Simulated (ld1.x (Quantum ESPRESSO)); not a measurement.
**A TM potential for O, from input to tests**

Task: generate the file, and judge it by its errors in other configurations, its logarithmic derivatives, its ghosts and its cutoff.

Method: ld1.x (Quantum ESPRESSO) 7.5, PBEsol, scalar-relativistic.

## 1. Starting point

Typed settings, in words:

```json
{"element": "oxygen (O, Z = 8)", "type": "norm-conserving Troullier–Martins (Kleinman–Bylander form)", "frozen core": "[He]", "valence charge": "6", "reference configuration": "2s2 2p4", "partial waves": "2p (bound): rc 1.85 bohr; 3d channel at 0.25 Ry: rc 1.55 bohr; 2s (bound): rc 0.65 bohr", "local potential": "the s channel", "core correction": "not asked for"}
```

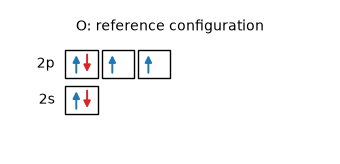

The outer shells as boxes. The arrows follow Hund's rule for the drawing; the calculation itself is spin-unpolarised.

The nodes and maxima of the atom's own shells, from an earlier all-electron run, set the scale for the radii.

All-electron outer shells of the reference configuration (PBEsol, scalar-relativistic, ld1.x):

| shell | level (eV) | outermost node (bohr) | outermost maximum (bohr) |
| --- | --- | --- | --- |
| 1s | -512.77 | – | 0.13 |
| 2s | -23.81 | 0.28 | 0.87 |
| 2p | -8.97 | – | 0.82 |

## 2. Generation

The input, O.in:

```
 &input
   title='O', zed=8., rel=1, dft='PBESOL', iswitch=3,
   config='[He] 2s2 2p4 3d-2',
   nld=3, rlderiv=2.00, eminld=-4.0, emaxld=5.0, deld=0.02
 /
 &inputp
   pseudotype=2, tm=.true., lloc=0,
   nlcc=.false.,
   file_pseudopw='O.UPF', file_wfcaegen='ae.wfc', file_wfcncgen='nc.wfc', file_beta='beta', file_chi='chi'
 /
3
2P  2  1   4.00   0.00  1.85  1.85  0.0
3D  3  2  -2.00   0.25  1.55  1.55  0.0
2S  1  0   2.00   0.00  0.65  0.65  0.0
 &test
   configts(1)='2s2 2p4'
 /
```

Command:

```console
$ ld1.x < O.in > O.out
```

What the program wrote to O.out (without the banner and most projector matrices):

```text
     Program LD1 v.7.5
     --------------------------- All-electron run ----------------------------

     O
     scalar relativistic calculation

     atomic number is  8.00
     dft =PBESOL   lsd =0 sic =0 latt =0  beta=0.20 tr2=1.0E-14
     Exchange-correlation= PBESOL
                           (   1   4  10   8   0   0   0)
     mesh =1095 r(mesh) =  99.04343 a.u. xmin = -7.00 dx = 0.01250
     1 Ry =  13.60569312 eV, c = 137.03599908

     n l     nl                  e(Ry)          e(Ha)          e(eV)
     1 0     1S 1( 2.00)       -37.6881       -18.8440      -512.7722
     2 0     2S 1( 2.00)        -1.7499        -0.8749       -23.8085
     2 1     2P 1( 4.00)        -0.6596        -0.3298        -8.9741

     final scf error:  7.2E-15 reached in  21 iterations

     Etot =    -149.497955 Ry,     -74.748978 Ha,   -2034.023303 eV

     Ekin =     149.220136 Ry,      74.610068 Ha,    2030.243383 eV
     Encl =    -355.466522 Ry,    -177.733261 Ha,   -4836.368412 eV
     Eh   =      72.766102 Ry,      36.383051 Ha,     990.033250 eV
     Exc  =     -16.017671 Ry,      -8.008836 Ha,    -217.931523 eV

     normalization and overlap integrals

     s(1S/1S) =  1.000000  <r> =   0.1999  <r2> =    0.0540  r(max) =   0.1298
     s(2S/2S) =  1.000000  <r> =   1.1424  <r2> =    1.5888  r(max) =   0.8677
     s(2P/2P) =  1.000000  <r> =   1.2653  <r2> =    2.1329  r(max) =   0.8151

     ------------------------ End of All-electron run ------------------------

     --------------------- Generating NC pseudopotential ---------------------

      Generating local pot.: lloc=0, matching radius rcloc =   0.6500

      Wfc   2P  rcut= 1.860  Using Troullier-Martins method

      Wfc   3D  rcut= 1.561  Using Troullier-Martins method

     ------------------- End of pseudopotential generation -------------------

     [... the all-electron block is printed once more ...]


     Computing logarithmic derivative in   1.99238
     Computing logarithmic derivative in   1.99238
     Computing the partial wave expansion
       no projector for channel:   0
     R is outside the sphere for l=    1 j= 0.00
     R is outside the sphere for l=    2 j= 0.00

     ---------------------- Testing the pseudopotential ----------------------

     O
     scalar relativistic calculation

     atomic number is  8.00   valence charge is  6.00
     dft =PBESOL   lsd =0 sic =0 latt =0  beta=0.20 tr2=1.0E-14
     mesh =1095 r(mesh) =  99.04343 xmin = -7.00 dx = 0.01250

     n l     nl             e AE (Ry)        e PS (Ry)    De AE-PS (Ry)
     1 0     2S   1( 2.00)       -1.74989       -1.74990        0.00001
     2 1     2P   1( 4.00)       -0.65958       -0.65958        0.00000

     eps = 8.9E-15  iter = 10

     Etot =    -149.497955 Ry,     -74.748978 Ha,   -2034.023303 eV
     Etotps =   -30.898717 Ry,     -15.449359 Ha,    -420.398466 eV

     Ekin =      19.401720 Ry,       9.700860 Ha,     263.973848 eV
     Encl =     -64.455389 Ry,     -32.227694 Ha,    -876.960239 eV
     Ehrt =      26.659809 Ry,      13.329904 Ha,     362.725175 eV
     Ecxc =      -6.275297 Ry,      -3.137649 Ha,     -85.379768 eV
     Epseu=      -6.229560 Ry,      -3.114780 Ha,     -84.757482 eV

     ---------------------- End of pseudopotential test ----------------------
```

It took 0.85 s on 1 thread of Neoverse-V1, shared host. This counts the later configuration tests of the new file too.

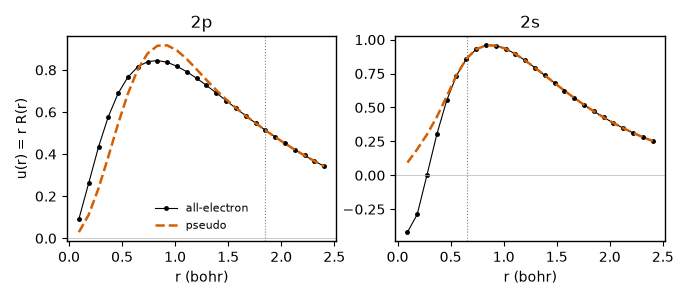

Bound waves of the atom and their pseudo partners (2p, 2s), with the matching radii dotted. The curves join 26 sampled radii.

## 3. Testing the new file in other configurations

The input, O.test.in:

```
 &input
   title='O', zed=8., rel=1, dft='PBESOL', iswitch=2,
   config='[He] 2s2 2p4 3d-2'
 /
 &test
   file_pseudo='O.UPF', nconf=8,
   configts(1)='2s2 2p4',
   configts(2)='2s2 2p3',
   configts(3)='2s2 2p2',
   configts(4)='2s2 2p1',
   configts(5)='2s2 2p4.3',
   configts(6)='2s2 2p3.5',
   configts(7)='2s2 2p0',
   configts(8)='2s1 2p4'
 /
```

Command:

```console
$ ld1.x < O.test.in > O.test.out
```

O.test.out, the pseudopotential blocks, each with the warnings that came before it:

```text
     ---------------------- Testing the pseudopotential ----------------------

     O
     scalar relativistic calculation

     atomic number is  8.00   valence charge is  6.00
     dft =PBESOL   lsd =0 sic =0 latt =0  beta=0.20 tr2=1.0E-14
     mesh =1095 r(mesh) =  99.04343 xmin = -7.00 dx = 0.01250

     n l     nl             e AE (Ry)        e PS (Ry)    De AE-PS (Ry)
     1 0     2S   1( 2.00)       -1.74989       -1.74990        0.00001
     2 1     2P   1( 4.00)       -0.65958       -0.65958        0.00000

     eps = 8.6E-15  iter = 13

     Etot =    -149.497955 Ry,     -74.748978 Ha,   -2034.023303 eV
     Etotps =   -30.898717 Ry,     -15.449358 Ha,    -420.398460 eV

     Ekin =      19.401720 Ry,       9.700860 Ha,     263.973850 eV
     Encl =     -64.455388 Ry,     -32.227694 Ha,    -876.960236 eV
     Ehrt =      26.659809 Ry,      13.329904 Ha,     362.725173 eV
     Ecxc =      -6.275297 Ry,      -3.137649 Ha,     -85.379768 eV
     Epseu=      -6.229560 Ry,      -3.114780 Ha,     -84.757481 eV

     ---------------------- End of pseudopotential test ----------------------

     ---------------------- Testing the pseudopotential ----------------------

     O
     [...]
     n l     nl             e AE (Ry)        e PS (Ry)    De AE-PS (Ry)
     1 0     2S   1( 2.00)       -2.90197       -2.90367        0.00169
     2 1     2P   1( 3.00)       -1.79058       -1.78049       -0.01009  !

     eps = 5.7E-15  iter = 15

     Etot =    -148.295550 Ry,     -74.147775 Ha,   -2017.663744 eV
     Etotps =   -29.699620 Ry,     -14.849810 Ha,    -404.083915 eV
     dEtot_ae =       1.202405 Ry
     dEtot_ps =       1.199097 Ry,   Delta E=       0.003308 Ry

     [...]
     ---------------------- End of pseudopotential test ----------------------

     ---------------------- Testing the pseudopotential ----------------------

     O
     [...]
     n l     nl             e AE (Ry)        e PS (Ry)    De AE-PS (Ry)
     1 0     2S   1( 2.00)       -4.27257       -4.26114       -0.01143  !
     2 1     2P   1( 2.00)       -3.16857       -3.11714       -0.05143  !

     eps = 4.0E-15  iter = 12

     Etot =    -145.834981 Ry,     -72.917491 Ha,   -1984.186004 eV
     Etotps =   -27.266165 Ry,     -13.633082 Ha,    -370.975070 eV
     dEtot_ae =       3.662974 Ry
     dEtot_ps =       3.632552 Ry,   Delta E=       0.030422 Ry

     [...]
     ---------------------- End of pseudopotential test ----------------------

     Warning: n=2, l=1 expected 0 nodes, found 1
     ---------------------- Testing the pseudopotential ----------------------

     O
     [...]
     n l     nl             e AE (Ry)        e PS (Ry)    De AE-PS (Ry)
     1 0     2S   1( 2.00)       -5.82339       -5.76872       -0.05468  !
     2 1     2P   1( 1.00)       -4.75965       -4.61307       -0.14658  !

     eps = 8.9E-15  iter = 20

     Etot =    -141.887600 Ry,     -70.943800 Ha,   -1930.479141 eV
     Etotps =   -23.412277 Ry,     -11.706139 Ha,    -318.540263 eV
     dEtot_ae =       7.610356 Ry
     dEtot_ps =       7.486439 Ry,   Delta E=       0.123916 Ry

     [...]
     ---------------------- End of pseudopotential test ----------------------

     ---------------------- Testing the pseudopotential ----------------------

     O
     [...]
     n l     nl             e AE (Ry)        e PS (Ry)    De AE-PS (Ry)
     1 0     2S   1( 2.00)       -1.45769       -1.45643       -0.00126
     2 1     2P   1( 4.30)       -0.37777       -0.37794        0.00017

     eps = 7.2E-15  iter = 14

     Etot =    -149.652787 Ry,     -74.826394 Ha,   -2036.129901 eV
     Etotps =   -31.053603 Ry,     -15.526801 Ha,    -422.505789 eV
     dEtot_ae =      -0.154832 Ry
     dEtot_ps =      -0.154886 Ry,   Delta E=       0.000054 Ry

     [...]
     ---------------------- End of pseudopotential test ----------------------

     ---------------------- Testing the pseudopotential ----------------------

     O
     [...]
     n l     nl             e AE (Ry)        e PS (Ry)    De AE-PS (Ry)
     1 0     2S   1( 2.00)       -2.29511       -2.29690        0.00178
     2 1     2P   1( 3.50)       -1.19118       -1.18865       -0.00254

     eps = 6.3E-15  iter = 26

     Etot =    -149.038299 Ry,     -74.519149 Ha,   -2027.769359 eV
     Etotps =   -30.439513 Ry,     -15.219757 Ha,    -414.150673 eV
     dEtot_ae =       0.459656 Ry
     dEtot_ps =       0.459204 Ry,   Delta E=       0.000453 Ry

     [...]
     ---------------------- End of pseudopotential test ----------------------

     ---------------------- Testing the pseudopotential ----------------------

     O
     [...]
     n l     nl             e AE (Ry)        e PS (Ry)    De AE-PS (Ry)
     1 0     2S   1( 2.00)       -7.52500       -7.38115       -0.14385  !
     2 1     2P   1( 0.00)       -6.53515       -6.21881       -0.31634  !

     eps = 8.1E-15  iter = 15

     Etot =    -136.254310 Ry,     -68.127155 Ha,   -1853.834330 eV
     Etotps =   -18.003247 Ry,      -9.001624 Ha,    -244.946658 eV
     dEtot_ae =      13.243645 Ry
     dEtot_ps =      12.895470 Ry,   Delta E=       0.348176 Ry

     [...]
     ---------------------- End of pseudopotential test ----------------------

     ---------------------- Testing the pseudopotential ----------------------

     O
     [...]
     n l     nl             e AE (Ry)        e PS (Ry)    De AE-PS (Ry)
     1 0     2S   1( 1.00)       -2.91279       -2.92918        0.01639  !
     2 1     2P   1( 4.00)       -1.79903       -1.80635        0.00733  !

     eps = 5.8E-15  iter = 16

     Etot =    -147.182954 Ry,     -73.591477 Ha,   -2002.526110 eV
     Etotps =   -28.576640 Ry,     -14.288320 Ha,    -388.804991 eV
     dEtot_ae =       2.315001 Ry
     dEtot_ps =       2.322077 Ry,   Delta E=      -0.007076 Ry

     [...]
     ---------------------- End of pseudopotential test ----------------------
```

The tests as a table, with energies relative to 2s2 2p4. A star marks tests that logged a warning.

| valence configuration | charge | ΔE all-electron (eV) | error AE − PS (meV) |
| --- | --- | --- | --- |
| 2s2 2p3 | +1 | 16.360 | +45 |
| 2s2 2p2 | +2 | 49.837 | +414 |
| 2s2 2p1 * | +3 | 103.544 | +1686 |
| 2s2 2p4.3 | -0.3 | -2.107 | +0.7 |
| 2s2 2p3.5 | +0.5 | 6.254 | +6.2 |
| 2s2 2p0 | +4 | 180.189 | +4737 |
| 2s1 2p4 | +1 | 31.497 | -96 |

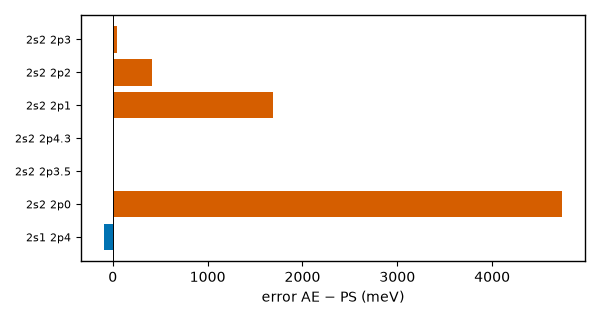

Error of the potential in each test configuration.

## 4. Logarithmic derivatives

Taken from the files of the generation run. The phase is arctan(r·u′/u) with u = r·R, unwrapped, with energies in Ry. A pole is an energy at which the radial function vanishes at the test radius. The pseudo phase is shifted by a multiple of π to meet the all-electron one at the reference energy. Levels narrower than the energy grid can be missing from the poles. The last column is the largest difference on the grid between −1 and +1 Ry.

```tsv
channel	radius (bohr)	reference (Ry)	poles AE	poles PS	window around the reference with phases within 0.05 rad (Ry)	largest difference near zero (rad)
s	1.99	-1.75	-1.25	-1.25	the whole range	0.001
p	1.99	-0.66	-0.09	-0.09	below 2.0	0.011
d	1.99	0.25	none	none	the whole range	0.000
```

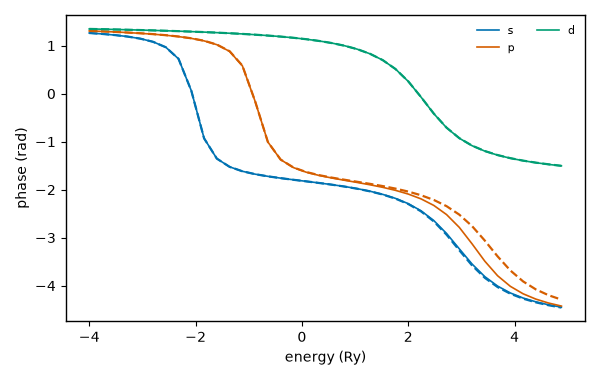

All-electron (solid) and pseudo (dashed) phases against energy.

## 5. Cutoff and ghost test in a Bessel basis

This step uses the generator's waves and projectors in a separate script. Basis: spherical Bessel functions vanishing at 20 bohr, q² up to the cutoff; potential fixed at the reference.

All-electron valence levels (Ry): 2p -0.6596, 2s -1.7499. The lowest levels of each channel (Ry) by cutoff; the last column sums, over occupied levels, occupation times the distance from the level at 400 Ry. A positive value at high cutoff is not a bound level.

```csv
cutoff (Ry),p #1,d #1,s #1,f #1,Σ f·Δε (mRy)
8,-0.0755,0.0794,-1.5568,0.1207,2722.1
25,-0.5740,0.0794,-1.6123,0.1207,617.2
50,-0.6593,0.0794,-1.7246,0.1207,51.8
100,-0.6596,0.0794,-1.7409,0.1207,17.9
140,-0.6596,0.0794,-1.7451,0.1207,9.4
180,-0.6596,0.0794,-1.7484,0.1207,2.7
300,-0.6596,0.0794,-1.7494,0.1207,0.9
400,-0.6596,0.0794,-1.7498,0.1207,0.0
```

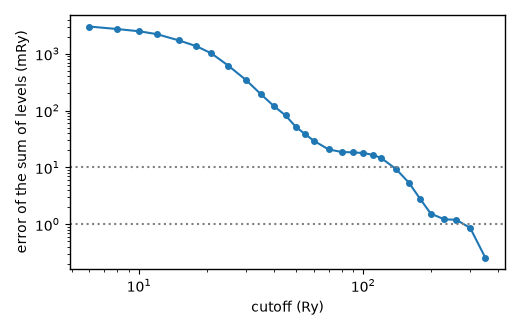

Occupation-weighted error of the valence levels against the cutoff; the dotted lines mark 10 and 1 mRy.

The sum stays within 10 mRy from 140 Ry and within 1 mRy from 300 Ry. The sum leaves out empty levels, which can need more. Ghost test: no level below the all-electron spectrum of its channel (p, d, s, f tested).

## 6. Results

| quantity | value |
| --- | --- |
| cutoffs for 10 and 1 mRy, occupied levels | 140 Ry and 300 Ry |
| bound ghosts | none found |
| largest test error (AE − PS) | +4737 meV, for 2s2 2p0 |
| largest phase difference near zero energy, channels read | 0.011 rad |

In words: The worst unpolarised test, 2s2 2p0, is off by 4737 meV on 180.2 eV; by total energies transferability rates as poor. That test lies far up in energy; among those under 40 eV, nearer to bonding, the largest error is 96 meV. By its cutoff, 140 Ry for the looser tolerance, it is very hard. The slowest occupied level is 2s: taken alone it needs 200 Ry to come within 1 mRy, against 45 Ry for 2p. It is free of bound ghosts as far as tested. Near zero energy the phases of the channels with partial waves agree within 0.011 rad.
